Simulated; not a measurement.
# Where La sits on Al(111)

La atoms on one face of an Al(111) slab of five planes, one for each atom of the outermost plane. The atoms were relaxed with PBE. Deeper planes are drawn paler.

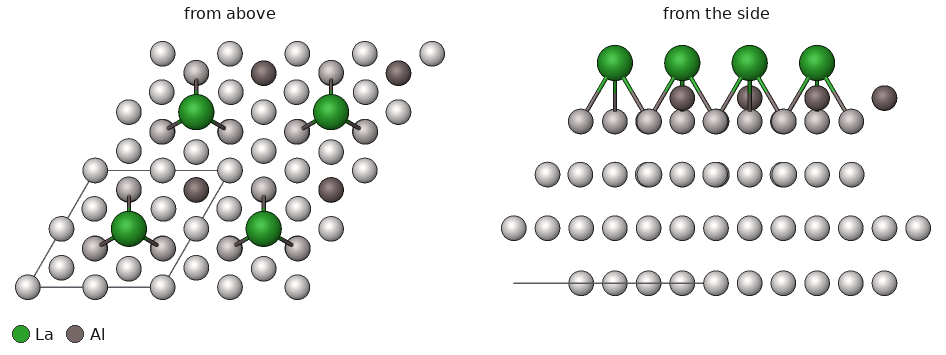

Each La sits in a hollow between three atoms, 1.49 Å above the outermost plane of Al, with La–Al distances of 3.00 Å. No atom of the second plane lies below it, which makes it the fcc hollow. Whether another site would be lower in energy isn't told by this run.

Measured cost: 2.3 min on 2 threads of Intel Xeon Platinum 8259CL at 2.50GHz (Skylake/Cascade Lake), shared host (relaxation of atoms and DOS, PBE, LaAl16, 17 atoms, k-mesh 6×6×1, cutoff 420 eV).
